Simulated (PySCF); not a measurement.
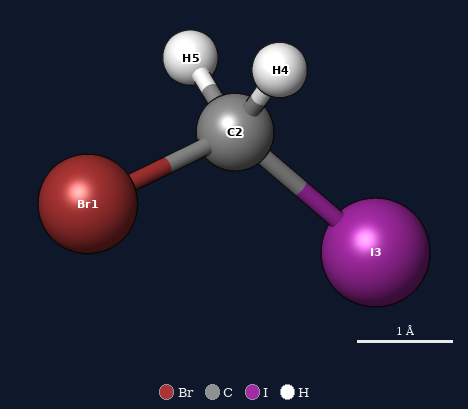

**Figure 1.** The structure as given in the input (ball-and-stick view, seen at a tilt; atoms are numbered from 1 in the order of the input). Bond lengths as drawn: Br–C 2.02 Å, C–H 1.08 to 1.24 Å and C–I 2.09 Å.

CH2BrI: property calculation

- system: CH2BrI
- method: CCSD/ma-def2-SVP, RHF, core potentials def2-svp (PySCF 2.14.0)

The atoms were displaced at random from an optimised geometry.

The input (input.py)
```python
from pyscf import gto, scf, cc

molecule = gto.M(
    atom='''
Br
C 1 2.015531
I 2 2.089715 1 120.33772
H 2 1.084863 1 102.22195 3 -119.0407
H 2 1.235122 4 103.47198 1 111.13585
''',
    verbose=3,
    symmetry=True,
    charge=0,
    ecp={'I': 'def2-svp'},
    max_memory=1860,
    basis='ma-def2-svp',
)

mf = scf.RHF(molecule)
mf.kernel()

mycc = cc.CCSD(mf, frozen=14)
mycc.kernel()
e_tot = mycc.e_tot
print(f'total energy: {e_tot:.8f} hartree')
mf.analyze()
quad = mf.quad_moment()
dm_corr = mycc.make_rdm1(ao_repr=True)
dip_corr = mf.dip_moment(molecule, dm_corr)
```

Command:
```bash
OMP_NUM_THREADS=1 python input.py
```

Log
```
converged SCF energy = -2907.71900088184
E(CCSD) = -2908.228801178927  E_corr = -0.5098002970861237
total energy: -2908.22880118 hartree
**** MO energy ****
MO #1   energy= -489.987601375348  occ= 2
MO #2   energy= -65.1548864798874  occ= 2
MO #3   energy= -58.5271311343613  occ= 2
MO #4   energy= -58.5253320909789  occ= 2
MO #5   energy= -58.5252993925145  occ= 2
MO #6   energy= -11.3610641541727  occ= 2
MO #7   energy= -9.84557781715974  occ= 2
MO #8   energy= -7.75823634668487  occ= 2
MO #9   energy= -7.46232989830706  occ= 2
MO #10  energy= -7.45294000992906  occ= 2
MO #11  energy= -7.45275999293223  occ= 2
MO #12  energy= -5.61587316881973  occ= 2
MO #13  energy= -5.60205479726327  occ= 2
MO #14  energy= -5.60168381313954  occ= 2
MO #15  energy= -3.20507867201573  occ= 2
MO #16  energy= -3.20102472513275  occ= 2
MO #17  energy= -3.20083825930908  occ= 2
MO #18  energy= -3.19029280228381  occ= 2
MO #19  energy= -3.19029003065777  occ= 2
MO #20  energy= -2.31178000567708  occ= 2
MO #21  energy= -2.30560288162633  occ= 2
MO #22  energy= -2.30523575726941  occ= 2
MO #23  energy= -2.29099889585081  occ= 2
MO #24  energy= -2.29099432794681  occ= 2
MO #25  energy= -1.06709913651746  occ= 2
MO #26  energy= -0.957258307635954 occ= 2
MO #27  energy= -0.83375868765377  occ= 2
MO #28  energy= -0.617596959110926 occ= 2
MO #29  energy= -0.551687991205574 occ= 2
MO #30  energy= -0.51510602950099  occ= 2
MO #31  energy= -0.419267438571098 occ= 2
MO #32  energy= -0.415925550166066 occ= 2
MO #33  energy= -0.381959029394855 occ= 2
MO #34  energy= -0.38150231603646  occ= 2
MO #35  energy= 0.0399763495944436 occ= 0
MO #36  energy= 0.076808305425166  occ= 0
MO #37  energy= 0.0919293245347664 occ= 0
MO #38  energy= 0.10671955478582   occ= 0
MO #39  energy= 0.109518425300964  occ= 0
MO #40  energy= 0.125541275250173  occ= 0
MO #41  energy= 0.155322829012149  occ= 0
MO #42  energy= 0.157651117763965  occ= 0
MO #43  energy= 0.165255695702508  occ= 0
MO #44  energy= 0.171694362822534  occ= 0
MO #45  energy= 0.184190486576436  occ= 0
MO #46  energy= 0.196872066084738  occ= 0
MO #47  energy= 0.218584205887055  occ= 0
MO #48  energy= 0.237257915130948  occ= 0
MO #49  energy= 0.255266076020531  occ= 0
MO #50  energy= 0.350802399835842  occ= 0
MO #51  energy= 0.577632899672781  occ= 0
MO #52  energy= 0.59332209906635   occ= 0
MO #53  energy= 0.602917698623503  occ= 0
MO #54  energy= 0.619462902967595  occ= 0
MO #55  energy= 0.625779573572209  occ= 0
MO #56  energy= 0.637567323623986  occ= 0
MO #57  energy= 0.675785303225428  occ= 0
MO #58  energy= 0.687618615198565  occ= 0
MO #59  energy= 0.697693238757989  occ= 0
MO #60  energy= 0.69953828563424   occ= 0
MO #61  energy= 0.734085453581288  occ= 0
MO #62  energy= 0.737423632021641  occ= 0
MO #63  energy= 0.768197876274662  occ= 0
MO #64  energy= 0.848721014242081  occ= 0
MO #65  energy= 0.865365617063734  occ= 0
MO #66  energy= 0.912157582375405  occ= 0
MO #67  energy= 0.930394071926377  occ= 0
MO #68  energy= 0.954830573770612  occ= 0
MO #69  energy= 0.981838816987366  occ= 0
MO #70  energy= 1.01733431092784   occ= 0
MO #71  energy= 1.04465387148471   occ= 0
MO #72  energy= 1.09949724374021   occ= 0
MO #73  energy= 1.14083517538935   occ= 0
MO #74  energy= 1.3278990080006    occ= 0
MO #75  energy= 1.96197973089714   occ= 0
MO #76  energy= 1.96307128906136   occ= 0
MO #77  energy= 2.25754388998744   occ= 0
MO #78  energy= 2.30716788341513   occ= 0
MO #79  energy= 2.41983383713183   occ= 0
MO #80  energy= 3.89606205405184   occ= 0
MO #81  energy= 3.8983043989447    occ= 0
MO #82  energy= 3.95941712244414   occ= 0
MO #83  energy= 3.96785257145241   occ= 0
MO #84  energy= 4.20806244351005   occ= 0
MO #85  energy= 19.4008070901278   occ= 0
MO #86  energy= 19.435219031541    occ= 0
MO #87  energy= 19.6868348113909   occ= 0
MO #88  energy= 56.7049749817626   occ= 0
 ** Mulliken atomic charges  **
charge of    0Br =     -0.13478
charge of    1C =     -1.04818
charge of    2I =      0.93549
charge of    3H =      0.13180
charge of    4H =      0.11566
Dipole moment(X, Y, Z, Debye):  1.45311,  0.10107, -0.88498
Traceless quadrupole moment (Debye*A):

Dipole moment(X, Y, Z, Debye):  1.32041,  0.10153, -0.84675
```

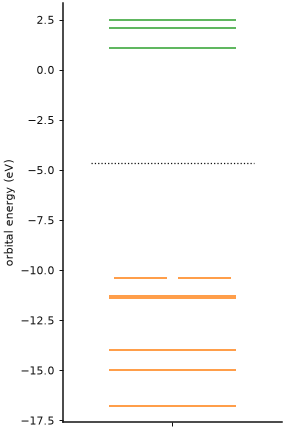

**Figure 2.** Orbital energies near the frontier (SCF reference); the dotted line parts filled from empty levels, and levels within 0.02 eV of each other stand side by side. Highest filled −10.38 eV, lowest empty 1.09 eV, 11.47 eV apart.

Summary

- outcome: converged
- total energy: −2908.228801 hartree
- SCF energy: −2907.719001 hartree
- correlation energy: −0.509800 hartree
- basis functions: 88
- T1 diagnostic: 0.007
- HOMO of the SCF reference: −10.38 eV
- LUMO of the SCF reference: 1.09 eV
- hardware: 1 thread of Arm Neoverse V2, 24 GiB of memory available, shared host
- wall time: 45 s
- peak memory: 0.47 GiB
